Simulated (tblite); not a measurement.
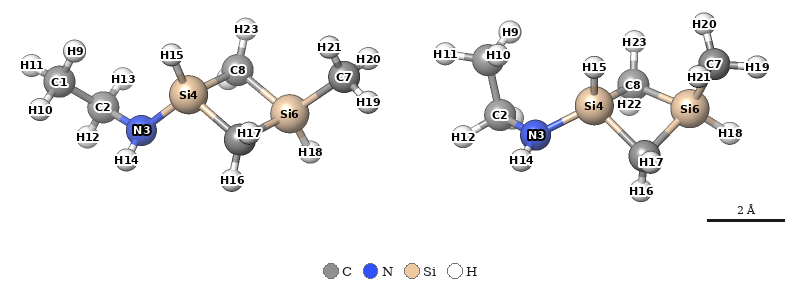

Two geometries of C$_{5}$H$_{15}$NSi$_{2}$, drawn at one scale. One is the start of a relaxation, the other its converged end. The picture is a ball-and-stick view, seen at a tilt.

Theory: GFN2-xTB geometry optimisation, gas phase (tblite 0.8.0). 

Which of the two is the end point?

The left one is the relaxed one. The largest move after the best rigid fit is that of an H atom, 2.12 Å. By element the largest moves are H 2.12 Å, C 0.94 Å, N 0.41 Å, Si 0.37 Å. Among the contacts that change: C–Si 1.815 → 1.912 Å, C–Si 1.860 → 1.918 Å, C–H 1.125 → 1.087 Å, C–Si 1.879 → 1.914 Å. Bond angles that change, for instance: N–Si–C 121.7° → 111.2°, H–C–H 116.0° → 106.9°, N–C–H 115.4° → 107.3°. Among other motions, torsion angles change about C–Si by about 55°, C–C by about 35°, C–N by about 35°. Over 181 geometry steps the energy falls by 1.033 eV.

The GFN2-xTB geometry optimisation behind this (23 atoms in its input) needed 3.2 s (wall time) on one thread of Arm Neoverse N1, with a peak memory of 0.18 GiB. The host was shared with other jobs, which can slow a run.
